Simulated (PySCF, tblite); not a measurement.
# C₄H₁₀O: changes of charge

Aim: compute the changes of charge of C₄H₁₀O (`CCOCC`).

Computed with tblite 0.8.0 and PySCF 2.14.0 and routines of our own; the level stands in each step. Atoms count from 0.

## 1. The system as given

15 atoms, charge 0, multiplicity 1; geometry from: start built from the parent or by distance geometry.

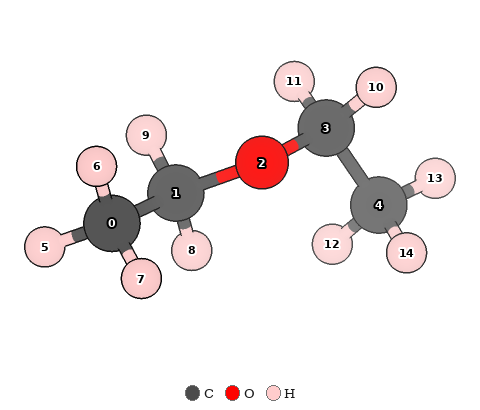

The starting geometry (carbon dark grey, oxygen red, hydrogen pink).

## 2. Relaxing the molecule with GFN2-xTB

Job settings and geometry (Å):

```
{"job": {"kind": "relax", "xc": "GFN2-xTB", "basis": "xTB"}, "charge": 0, "multiplicity": 1}
C     -2.300800    -0.314600    -0.245700
C     -0.943400     0.315000    -0.333300
O     -0.137600    -0.227800     0.765100
C      1.153200     0.350600     0.815900
C      2.088500    -0.306600    -0.162600
H     -2.963900     0.067700    -1.054700
H     -2.791100    -0.076500     0.709200
H     -2.247300    -1.390200    -0.313200
H     -0.462100     0.052200    -1.272200
H     -1.016300     1.392500    -0.210500
H      1.523800     0.125700     1.837500
H      1.113800     1.418100     0.717100
H      1.786000    -0.057300    -1.182500
H      3.124900     0.043900    -0.031400
H      2.063600    -1.376700    -0.082600
```

Started as:

```sh
$ OMP_NUM_THREADS=1 python redox_run.py task.json out
```

One launch serves the whole session: the jobs run in the order shown.

What it wrote:

```text
step      E/eV     max force
  0    -482.06856    1.728
  1    -482.17182    0.333
  2    -482.17929    0.219
  3    -482.18504    0.207
  4    -482.18943    0.166
  5    -482.19124    0.122
  6    -482.19222    0.071
  7    -482.19298    0.083
  8    -482.19355    0.076
  9    -482.19396    0.058
 10    -482.19429    0.052
 11    -482.19457    0.044
 12    -482.19477    0.037
 13    -482.19492    0.033
 14    -482.19506    0.030
 15    -482.19518    0.028
 16    -482.19527    0.030
 17    -482.19535    0.019
 18    -482.19540    0.024
 19    -482.19544    0.020
 20    -482.19549    0.019
 21    -482.19554    0.022
 22    -482.19561    0.026
 23    -482.19568    0.027
 24    -482.19573    0.018
 25    -482.19579    0.021
 26    -482.19584    0.021
 27    -482.19590    0.021
 28    -482.19594    0.017
 29    -482.19598    0.018
 30    -482.19602    0.022
 31    -482.19607    0.024
 32    -482.19613    0.026
 33    -482.19621    0.033
 34    -482.19630    0.033
 35    -482.19641    0.027
 36    -482.19652    0.026
 37    -482.19661    0.020
 38    -482.19667    0.021
 39    -482.19674    0.021
 40    -482.19682    0.029
 41    -482.19691    0.026
 42    -482.19701    0.022
 43    -482.19712    0.026
 44    -482.19727    0.032
 45    -482.19745    0.038
 46    -482.19761    0.033
 47    -482.19775    0.038
 48    -482.19789    0.034
 49    -482.19804    0.038
 50    -482.19817    0.030
 51    -482.19824    0.018
 52    -482.19828    0.016
 53    -482.19830    0.015
 54    -482.19833    0.015
 55    -482.19838    0.015
 56    -482.19843    0.019
 57    -482.19852    0.028
 58    -482.19863    0.032
 59    -482.19876    0.034
 60    -482.19892    0.032
 61    -482.19910    0.031
 62    -482.19928    0.049
 63    -482.19942    0.033
 64    -482.19951    0.022
 65    -482.19957    0.020
 66    -482.19961    0.019
 67    -482.19965    0.015
 68    -482.19968    0.013
 69    -482.19970    0.010
 70    -482.19972    0.012
 71    -482.19973    0.010
 72    -482.19974    0.007
```

Along the way: (not every step is listed)

```
step  energy from step 0 (eV)  largest force (eV/Å)
   0                   0.0000                1.7276
   1                  -0.1033                0.3328
   2                  -0.1107                0.2189
   3                  -0.1165                0.2071
   4                  -0.1209                0.1662
   5                  -0.1227                0.1220
   6                  -0.1237                0.0708
   7                  -0.1244                0.0832
   8                  -0.1250                0.0762
  13                  -0.1264                0.0333
  18                  -0.1268                0.0236
  23                  -0.1271                0.0269
  28                  -0.1274                0.0175
  33                  -0.1277                0.0330
  38                  -0.1281                0.0206
  43                  -0.1286                0.0257
  48                  -0.1293                0.0344
  53                  -0.1297                0.0154
  58                  -0.1301                0.0317
  63                  -0.1309                0.0328
  67                  -0.1311                0.0151
  68                  -0.1311                0.0135
  69                  -0.1311                0.0102
  70                  -0.1312                0.0124
  71                  -0.1312                0.0102
  72                  -0.1312                0.0070
```

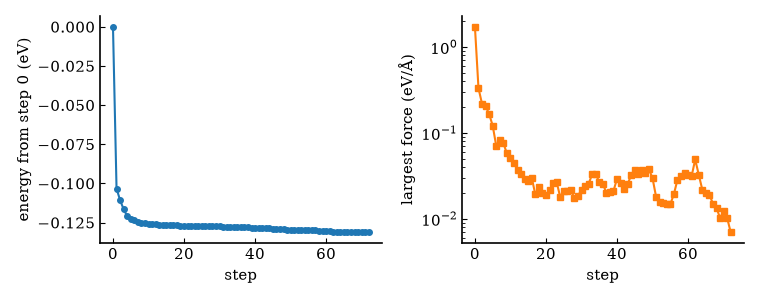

Energy and largest force along the relaxation.

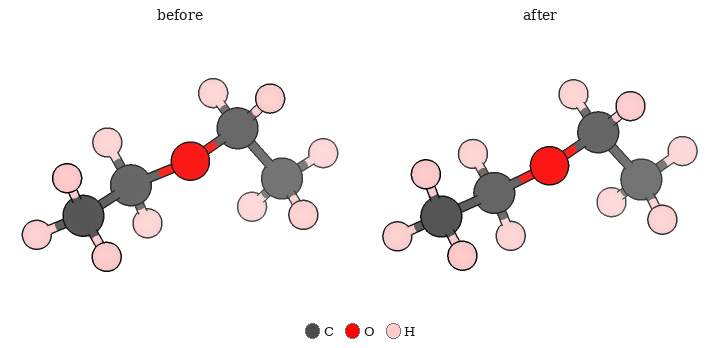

The geometry before (left) and after (right).

Close pairs (by a distance rule), those that changed most:

```
  bond  before (Å)  after (Å)  change (Å)
 C1–O2       1.466      1.412      -0.055
C3–H11       1.073      1.102      +0.029
 C0–H5       1.114      1.087      -0.027
 C3–C4       1.505      1.528      +0.024
 C0–C1       1.499      1.521      +0.022
C3–H10       1.110      1.093      -0.016
C4–H13       1.102      1.086      -0.015
 C1–H9       1.087      1.102      +0.015
```

The end geometry stands in the next job.

## 3. Harmonic vibrations with GFN2-xTB

Job settings and geometry (Å):

```
{"job": {"kind": "ir", "xc": "GFN2-xTB", "basis": "xTB"}, "charge": 0, "multiplicity": 1}
C     -2.345184    -0.278430    -0.204705
C     -0.913059     0.208641    -0.361473
O     -0.165782    -0.246956     0.745939
C      1.129483     0.292825     0.852623
C      2.112776    -0.226543    -0.195982
H     -2.954698     0.082304    -1.028755
H     -2.756536     0.084630     0.733020
H     -2.365031    -1.364466    -0.192410
H     -0.489374    -0.175600    -1.301219
H     -0.886372     1.309989    -0.399329
H      1.467629     0.000331     1.850479
H      1.084198     1.392947     0.805084
H      1.859756     0.140609    -1.187661
H      3.116290     0.109161     0.050129
H      2.097075    -1.313464    -0.209565
```

What it wrote:

```text
mode    cm-1     km/mol
  1      61.2      0.10
  2     116.2      4.06
  3     201.4      0.13
  4     205.5      0.98
  5     295.9      3.22
  6     360.2      3.97
  7     500.9      3.19
  8     820.8      7.49
  9     841.4      2.54
 10     881.6      5.05
 11     958.3      3.64
 12    1069.5     14.97
 13    1083.1     15.81
 14    1098.9      6.58
 15    1129.9    100.33
 16    1152.7     35.87
 17    1180.5     32.14
 18    1256.8      0.62
 19    1275.7      7.44
 20    1343.3     20.78
 21    1349.0      5.71
 22    1397.8      7.80
 23    1400.7     11.10
 24    1464.4      0.28
 25    1475.5      2.30
 26    1487.6      0.38
 27    1495.7      7.48
 28    1496.2      0.18
 29    1500.4      3.30
 30    2834.0     75.71
 31    2846.1     77.95
 32    2874.0     59.75
 33    2962.8     30.85
 34    3039.4     38.75
 35    3043.7     32.07
 36    3046.4     16.99
 37    3048.0     29.49
 38    3050.6     32.50
 39    3054.5     24.61
ZPE 351.106  H(298)-E 371.779  G(298)-E 272.299 kJ/mol  S 333.66 J/(mol K)
```

Which atoms move in the most intense modes:

```
cm⁻¹  km/mol                                atoms
1130   100.3            O2 30 %, C3 25 %, C1 14 %
1153    35.9   C1 23 %, H8 21 %, H9 13 %, H6 10 %
1180    32.1  C3 19 %, C1 12 %, O2 11 %, H12 11 %
2834    75.7                     H9 71 %, H8 20 %
2846    78.0                             H11 93 %
2874    59.8                     H8 73 %, H9 22 %
3039    38.8                             H12 86 %
3051    32.5                     H6 66 %, H7 24 %
```

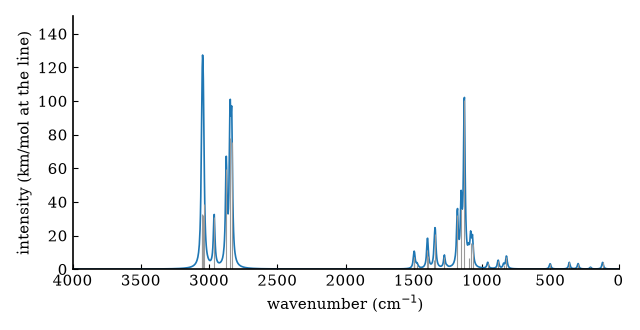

The infrared spectrum from these modes, unscaled. Lines are broadened to a width of 14 cm⁻¹ (Lorentzian).

## 4. Optimising the geometry at PBE0-D3(BJ)/def2-SVP

The job, as its differences from that of step 3:

```diff
@@ -1,2 +1,2 @@
-{"job": {"kind": "ir", "xc": "GFN2-xTB", "basis": "xTB"}, "charge": 0, "multiplicity": 1}
+{"job": {"xc": "PBE0", "basis": "def2-SVP", "d3": "d3bj", "grid": 1, "kind": "geom"}, "charge": 0, "multiplicity": 1}
 C     -2.345184    -0.278430    -0.204705
```

What it wrote:

```text
step   0  E = -233.21598785  max force = 0.015943
step   1  E = -233.21730108  max force = 0.002857
step   2  E = -233.21733153  max force = 0.000216
step   3  E = -233.21733760  max force = 0.000159
optimisation converged
```

Wall time 28 s (1 thread of Arm Neoverse N1, shared host); peak memory 0.52 GiB.

Relaxation path:

```
step  energy from step 0 (eV)  largest force component (eV/Å)
   0                   0.0000                          0.8198
   1                  -0.0357                          0.1469
   2                  -0.0366                          0.0111
   3                  -0.0367                          0.0082
```

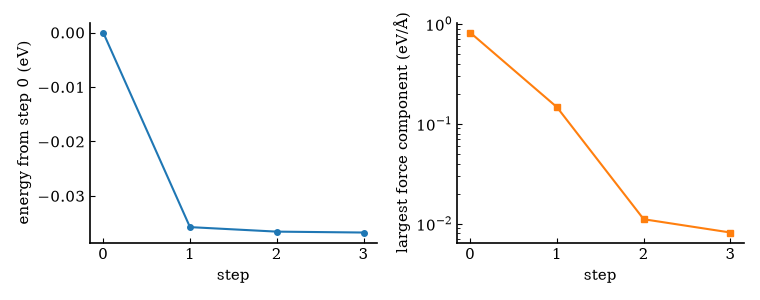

Energy and force, step by step.

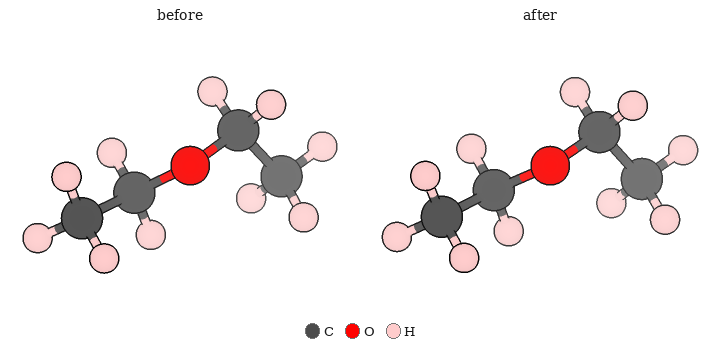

Before and after, at one scale.

Close pairs (by a distance rule), those that changed most:

```
  bond  before (Å)  after (Å)  change (Å)
C4–H13       1.086      1.101      +0.014
 C0–H7       1.086      1.100      +0.014
C4–H14       1.087      1.101      +0.014
 C0–H6       1.086      1.100      +0.013
 C0–H5       1.087      1.100      +0.013
C4–H12       1.087      1.101      +0.013
 C1–O2       1.412      1.400      -0.011
 C0–C1       1.521      1.510      -0.011
```

The final coordinates are the input of the step that follows.

```
                         at the end point                 value
  point group (found at 0.08 Å tolerance)                    C1
rotational constants (GHz, main isotopes)  13.883, 2.507, 2.347
                        dipole moment (D)                  1.16
```

## 5. Harmonic vibrations (C4H10O): PBE0-D3(BJ)/def2-SVP

Job settings and geometry (Å):

```
{"job": {"xc": "PBE0", "basis": "def2-SVP", "d3": "d3bj", "grid": 2, "kind": "hessian"}, "charge": 0, "multiplicity": 1}
C     -2.335824    -0.241851    -0.198839
C     -0.915451     0.253745    -0.331100
O     -0.165390    -0.241437     0.742346
C      1.138200     0.260348     0.841686
C      2.094348    -0.279215    -0.208170
H     -2.954726     0.120276    -1.032988
H     -2.778980     0.106612     0.745617
H     -2.358593    -1.341624    -0.199436
H     -0.492160    -0.071671    -1.302652
H     -0.891615     1.364317    -0.333780
H      1.492328    -0.024174     1.845122
H      1.124848     1.370095     0.807259
H      1.831983     0.055458    -1.223203
H      3.119632     0.064256    -0.002586
H      2.090513    -1.379810    -0.199174
```

What it wrote:

```text
coarse grid: 11632 points
cycle   1  E = -233.1120859271  dE =  3.036e-01  |g| = 5.515e-01  |ddm| = 3.578e+00
cycle   2  E = -233.0612906657  dE =  5.080e-02  |g| = 7.618e-01  |ddm| = 1.453e+00
cycle   3  E = -233.1763333068  dE = -1.150e-01  |g| = 7.613e-02  |ddm| = 9.264e-01
cycle   4  E = -233.1773518377  dE = -1.019e-03  |g| = 2.916e-02  |ddm| = 7.881e-02
cycle   5  E = -233.1775559996  dE = -2.042e-04  |g| = 3.228e-03  |ddm| = 2.727e-02
cycle   6  E = -233.1775581775  dE = -2.178e-06  |g| = 4.730e-04  |ddm| = 3.320e-03
final grid: 109760 points
cycle   7  E = -233.2173476456  dE = -2.569e-05  |g| = 1.009e-02  |ddm| = 2.607e-02
cycle   8  E = -233.2173328326  dE =  1.481e-05  |g| = 1.346e-02  |ddm| = 1.806e-02
cycle   9  E = -233.2173701381  dE = -3.731e-05  |g| = 1.221e-03  |ddm| = 1.049e-02
cycle  10  E = -233.2173704751  dE = -3.370e-07  |g| = 1.090e-04  |ddm| = 1.474e-03
cycle  11  E = -233.2173704775  dE = -2.357e-09  |g| = 2.310e-05  |ddm| = 1.217e-04
cycle  12  E = -233.2173704776  dE = -1.164e-10  |g| = 8.090e-06  |ddm| = 3.640e-05
cycle  13  E = -233.2173704776  dE = -1.535e-11  |g| = 1.255e-06  |ddm| = 7.735e-06
converged SCF energy = -233.2173704776

mode    cm-1
  1      56.9
  2     121.3
  3     221.8
  4     256.1
  5     316.1
  6     377.8
  7     510.4
  8     797.5
  9     819.9
 10     862.7
 11     945.4
 12    1076.0
 13    1104.0
 14    1125.9
 15    1177.3
 16    1197.9
 17    1235.2
 18    1292.9
 19    1329.5
 20    1368.7
 21    1377.4
 22    1413.1
 23    1433.8
 24    1451.3
 25    1457.8
 26    1465.2
 27    1476.2
 28    1483.4
 29    1512.2
 30    2979.1
 31    2992.0
 32    3025.8
 33    3060.4
 34    3065.3
 35    3109.0
 36    3157.3
 37    3161.7
 38    3166.7
 39    3168.3
ZPE 359.771  H(298)-E 380.024  G(298)-E 281.532 kJ/mol  S 330.34 J/(mol K)
```

Run time: 6.9 min. Hardware: 1 thread of Arm Neoverse N1, shared host; peak memory 1.7 GiB.

Zero-point energy 359.77 kJ/mol (xTB gave 351.11).

## 6. Single point (C₄H₁₀O): B3LYP-D3(BJ)/ma-def2-TZVP

Geometry: PBE0-D3(BJ)/def2-SVP.

The job, as its differences from that of step 5:

```diff
@@ -1,2 +1,2 @@
-{"job": {"xc": "PBE0", "basis": "def2-SVP", "d3": "d3bj", "grid": 2, "kind": "hessian"}, "charge": 0, "multiplicity": 1}
+{"job": {"kind": "sp", "xc": "B3LYP", "basis": "ma-def2-TZVP", "d3": "d3bj", "grid": 2}, "charge": 0, "multiplicity": 1}
 C     -2.335824    -0.241851    -0.198839
```

What it wrote:

```text
coarse grid: 11632 points
cycle   1  E = -233.6866427629  dE =  3.063e-01  |g| = 6.749e-01  |ddm| = 2.493e+00
cycle   2  E = -233.5448517936  dE =  1.418e-01  |g| = 1.093e+00  |ddm| = 1.747e+00
cycle   3  E = -233.7757427117  dE = -2.309e-01  |g| = 1.331e-01  |ddm| = 1.347e+00
cycle   4  E = -233.7788068966  dE = -3.064e-03  |g| = 4.694e-02  |ddm| = 1.037e-01
cycle   5  E = -233.7792970425  dE = -4.901e-04  |g| = 6.131e-03  |ddm| = 3.476e-02
cycle   6  E = -233.7793045825  dE = -7.540e-06  |g| = 1.306e-03  |ddm| = 7.510e-03
final grid: 109760 points
cycle   7  E = -233.7739481899  dE = -6.858e-05  |g| = 7.425e-03  |ddm| = 8.722e-02
cycle   8  E = -233.7739405379  dE =  7.652e-06  |g| = 9.502e-03  |ddm| = 1.166e-02
cycle   9  E = -233.7739608222  dE = -2.028e-05  |g| = 9.570e-04  |ddm| = 6.116e-03
cycle  10  E = -233.7739609587  dE = -1.365e-07  |g| = 3.667e-04  |ddm| = 1.024e-03
cycle  11  E = -233.7739609843  dE = -2.561e-08  |g| = 4.447e-05  |ddm| = 3.101e-04
cycle  12  E = -233.7739609847  dE = -4.021e-10  |g| = 1.389e-05  |ddm| = 5.345e-05
converged SCF energy = -233.7739609847
```

Run time: 19 s. Hardware: 1 thread of Arm Neoverse N1, shared host; peak memory 0.66 GiB.

## 7. Single point (C4H10O+ (doublet)): B3LYP-D3(BJ)/ma-def2-TZVP

Geometry: PBE0-D3(BJ)/def2-SVP, that of another charge or spin state.

The job, as its differences from that of step 6:

```diff
@@ -1,2 +1,2 @@
-{"job": {"kind": "sp", "xc": "B3LYP", "basis": "ma-def2-TZVP", "d3": "d3bj", "grid": 2}, "charge": 0, "multiplicity": 1}
+{"job": {"kind": "sp", "xc": "B3LYP", "basis": "ma-def2-TZVP", "d3": "d3bj", "grid": 2}, "charge": 1, "multiplicity": 2}
 C     -2.335824    -0.241851    -0.198839
```

What it wrote:

```text
final grid: 109760 points
cycle   1  E = -233.0261749216  dE =  3.158e-01  |g| = 9.706e-01  |ddm| = 8.910e-01
cycle   2  E = -231.2885800130  dE =  1.738e+00  |g| = 2.117e+00  |ddm| = 5.949e+00
cycle   3  E = -233.4088166526  dE = -2.120e+00  |g| = 1.597e-01  |ddm| = 5.868e+00
cycle   4  E = -233.4118310823  dE = -3.014e-03  |g| = 1.704e-01  |ddm| = 2.397e-01
cycle   5  E = -233.4227847576  dE = -1.095e-02  |g| = 5.539e-02  |ddm| = 1.010e-01
cycle   6  E = -233.4240127828  dE = -1.228e-03  |g| = 2.513e-02  |ddm| = 4.012e-02
cycle   7  E = -233.4242804589  dE = -2.677e-04  |g| = 9.059e-03  |ddm| = 2.464e-02
cycle   8  E = -233.4243233244  dE = -4.287e-05  |g| = 1.504e-03  |ddm| = 8.638e-03
cycle   9  E = -233.4243246155  dE = -1.291e-06  |g| = 3.570e-04  |ddm| = 1.404e-03
cycle  10  E = -233.4243247884  dE = -1.729e-07  |g| = 2.933e-04  |ddm| = 7.619e-04
cycle  11  E = -233.4243248573  dE = -6.893e-08  |g| = 9.204e-05  |ddm| = 4.258e-04
cycle  12  E = -233.4243248657  dE = -8.321e-09  |g| = 3.390e-05  |ddm| = 1.723e-04
converged SCF energy = -233.4243248657
```

It took 41 s on 1 thread of Arm Neoverse N1, shared host; peak memory 0.71 GiB.

## 8. Geometry optimisation with GFN2-xTB

This step treats C4H10O+ (doublet), labelled `CC[O+]CC` (the label fixes atoms and charge, not where charge and spin sit).

Job settings and geometry (Å):

```
{"job": {"kind": "relax", "xc": "GFN2-xTB", "basis": "xTB"}, "charge": 1, "multiplicity": 2}
C     -2.319600    -0.248000    -0.204100
C     -0.926200     0.262400    -0.354100
O     -0.147900    -0.249000     0.745500
C      1.135700     0.275000     0.821100
C      2.091100    -0.283100    -0.196800
H     -2.965700     0.118600    -1.041800
H     -2.778600     0.112400     0.734600
H     -2.347100    -1.332600    -0.194400
H     -0.483200    -0.078500    -1.303900
H     -0.901000     1.361600    -0.328500
H      1.485400    -0.028100     1.838300
H      1.116400     1.363400     0.807100
H      1.820800     0.057800    -1.206600
H      3.127100     0.062300    -0.011500
H      2.083000    -1.362900    -0.198700
```

What it wrote:

```text
step      E/eV     max force
  0    -468.22957    2.177
  1    -468.38787    0.772
  2    -468.40947    0.380
  3    -468.42181    0.352
  4    -468.43414    0.205
  5    -468.43778    0.149
  6    -468.44104    0.150
  7    -468.44286    0.123
  8    -468.44467    0.116
  9    -468.44623    0.110
 10    -468.44771    0.096
 11    -468.44898    0.104
 12    -468.45037    0.109
 13    -468.45215    0.126
 14    -468.45430    0.161
 15    -468.45630    0.136
 16    -468.45806    0.108
 17    -468.46001    0.136
 18    -468.46266    0.196
 19    -468.46644    0.241
 20    -468.47121    0.207
 21    -468.47632    0.203
 22    -468.48162    0.242
 23    -468.48746    0.232
 24    -468.49285    0.168
 25    -468.49663    0.144
 26    -468.49905    0.125
 27    -468.50029    0.206
 28    -468.50219    0.113
 29    -468.50359    0.075
 30    -468.50514    0.084
 31    -468.50595    0.089
 32    -468.50711    0.075
 33    -468.50797    0.075
 34    -468.50871    0.074
 35    -468.50940    0.082
 36    -468.51031    0.077
 37    -468.51124    0.083
 38    -468.51199    0.068
 39    -468.51255    0.075
 40    -468.51323    0.073
 41    -468.51428    0.090
 42    -468.51588    0.100
 43    -468.51687    0.070
 44    -468.51767    0.066
 45    -468.51826    0.059
 46    -468.51894    0.082
 47    -468.51957    0.066
 48    -468.52012    0.052
 49    -468.52054    0.046
 50    -468.52106    0.065
 51    -468.52155    0.067
 52    -468.52235    0.068
 53    -468.52323    0.066
 54    -468.52426    0.069
 55    -468.52533    0.075
 56    -468.52635    0.070
 57    -468.52725    0.071
 58    -468.52827    0.104
 59    -468.52786    0.191
 60    -468.53038    0.137
 61    -468.53139    0.108
 62    -468.53311    0.083
 63    -468.53357    0.090
 64    -468.53573    0.099
 65    -468.53698    0.092
 66    -468.53794    0.067
 67    -468.53842    0.064
 68    -468.53884    0.045
 69    -468.53930    0.047
 70    -468.53958    0.042
 71    -468.53987    0.039
 72    -468.54006    0.030
 73    -468.54024    0.032
 74    -468.54042    0.044
 75    -468.54064    0.046
 76    -468.54083    0.043
 77    -468.54096    0.028
 78    -468.54104    0.023
 79    -468.54112    0.024
 80    -468.54120    0.024
 81    -468.54129    0.019
 82    -468.54134    0.018
 83    -468.54137    0.013
 84    -468.54139    0.011
 85    -468.54140    0.010
```

Relaxation path: (not every step is listed)

```
step  energy from step 0 (eV)  largest force (eV/Å)
   0                   0.0000                2.1773
   1                  -0.1583                0.7723
   2                  -0.1799                0.3801
   3                  -0.1922                0.3521
   4                  -0.2046                0.2046
   5                  -0.2082                0.1486
   6                  -0.2115                0.1502
   7                  -0.2133                0.1231
   8                  -0.2151                0.1157
  15                  -0.2267                0.1362
  22                  -0.2520                0.2423
  29                  -0.2740                0.0746
  36                  -0.2807                0.0768
  43                  -0.2873                0.0696
  50                  -0.2915                0.0646
  57                  -0.2977                0.0707
  64                  -0.3062                0.0993
  71                  -0.3103                0.0388
  78                  -0.3115                0.0232
  80                  -0.3116                0.0244
  81                  -0.3117                0.0187
  82                  -0.3118                0.0178
  83                  -0.3118                0.0135
  84                  -0.3118                0.0110
  85                  -0.3118                0.0097
```

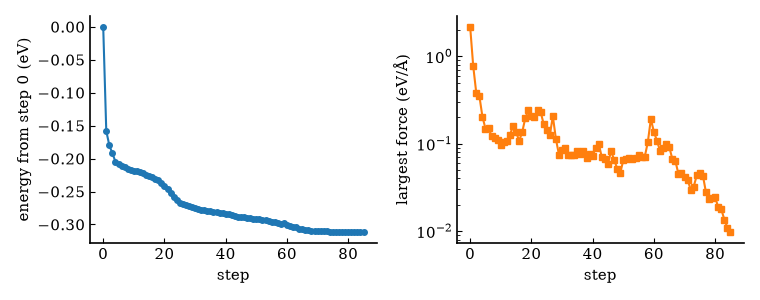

Energy and force, step by step.

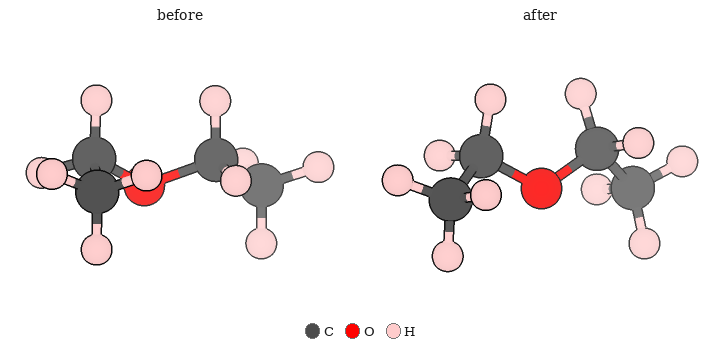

The geometry before (left) and after (right).

Distances of close pairs at the start and the end, largest changes first:

```
  bond  before (Å)  after (Å)  change (Å)
 C1–O2       1.441      1.382      -0.059
 C0–H5       1.120      1.085      -0.034
 C0–C1       1.491      1.515      +0.023
C4–H13       1.108      1.085      -0.022
 C0–H6       1.105      1.092      -0.014
C3–H11       1.089      1.102      +0.013
 C3–C4       1.503      1.514      +0.011
 C1–H8       1.102      1.113      +0.011
```

The final coordinates are the input of the step that follows.

(Continued in part 2 of 2.)
